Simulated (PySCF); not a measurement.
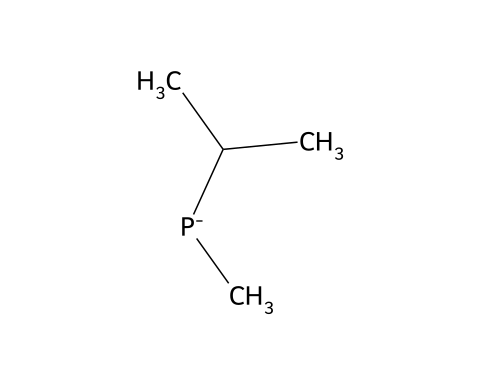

2D structure. The species has charge −1 and is a spin singlet.

Write the SMILES.

C[P-]C(C)C

What is the molecular formula?

C4H10P, charge -1.

An optimisation with GFN2-xTB gave a structure of which point group?

C1. Other conformers may differ.

The parts below concern this one geometry. Atoms keep their numbers from picture to picture. The geometry was computed by an optimisation with GFN2-xTB. No frequency run is at hand to confirm it as a minimum.

Electronic properties

No frequency run is at hand to confirm it as a minimum. Method: PBE0/def2-SVPD, gas phase (PySCF 2.14.0).

Estimate the mean static polarisability.

104.4 bohr³.

NMR shielding

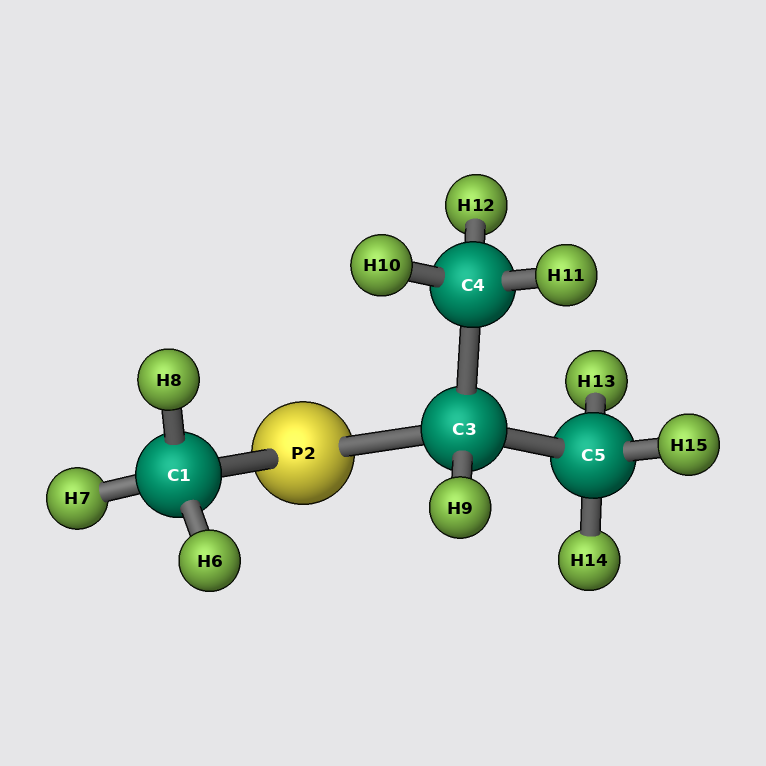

No frequency run is at hand to confirm it as a minimum. Method: GIAO PBE0/pcSseg-1 NMR shielding, non-relativistic, gas phase (PySCF 2.14.0). Principal shieldings σ11 ≤ σ22 ≤ σ33, span Ω = σ33 − σ11, skew κ = 3(σiso − σ22)/Ω.

Which C atom has the most anisotropic shielding?

C5, with a span of 63 ppm.

Give the shielding tensors of the C atoms.

```csv
atom,σ11,σ22,σ33,σiso,Ω,κ
C1,156.5,168.6,183.9,169.7,27.4,0.12
C3,127.4,155.6,159.7,147.5,32.3,−0.75
C4,128.4,164.3,185.3,159.3,56.9,−0.26
C5,126.6,154.5,190.0,157.0,63.4,0.12
```

Shieldings and span in ppm.

Bond orders

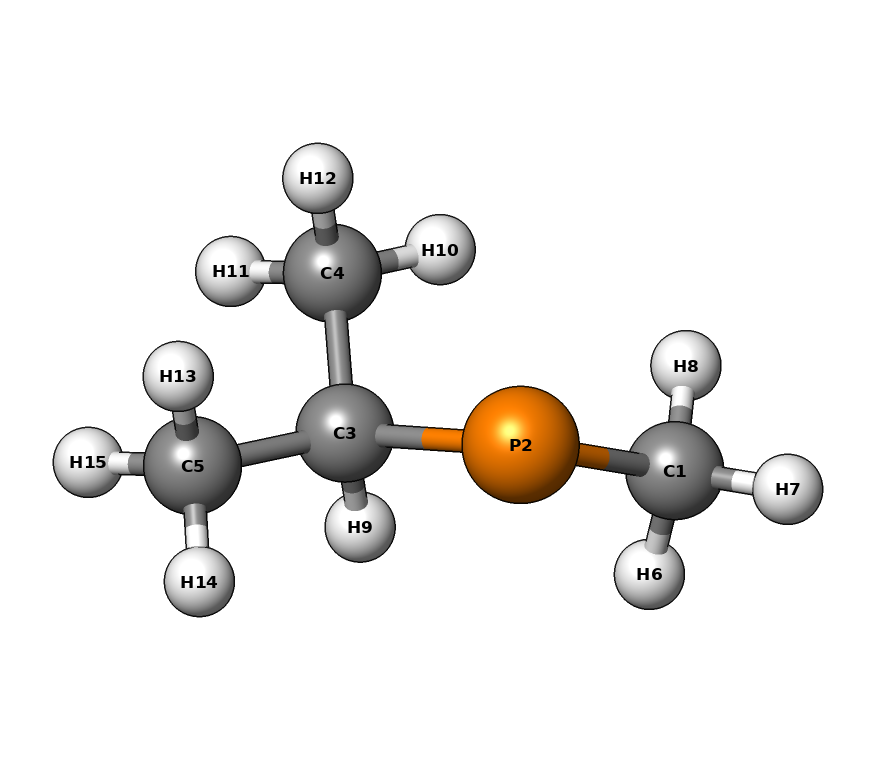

Every bond is drawn as one stick. No frequency run is at hand to confirm it as a minimum. Level of theory: PBE0/pcSseg-1 (PySCF 2.14.0).

List the Mayer bond orders of C1–P2, C1–H6, C1–H7, C1–H8, P2–C3, C3–C4, C3–C5, C3–H9, C4–H10, C4–H11, C4–H12, C5–H13, C5–H14, C5–H15.

```
  bond  Mayer order  length (Å)
 C1–P2         0.94       1.864
 C1–H6         0.96       1.093
 C1–H7         0.98       1.090
 C1–H8         0.95       1.093
 P2–C3         0.95       1.891
 C3–C4         0.99       1.527
 C3–C5         1.03       1.523
 C3–H9         0.94       1.101
C4–H10         0.97       1.088
C4–H11         0.95       1.096
C4–H12         0.96       1.089
C5–H13         0.96       1.089
C5–H14         0.97       1.088
C5–H15         0.97       1.095
```

The geometry is semi-empirical. Around P such bond lengths and angles can be off by a tenth of an ångström or more and by several degrees, and values that hang on the shape move with them.

Wall time of the runs with 15 atoms in the input: PBE0/pcSseg-1 NMR shielding, 8.2 s; TDDFT PBE0/def2-SVPD, 11 s. They ran on one thread of AMD EPYC 9R45. This isn't a like-for-like benchmark. The hosts were shared with other jobs, which can slow a run.
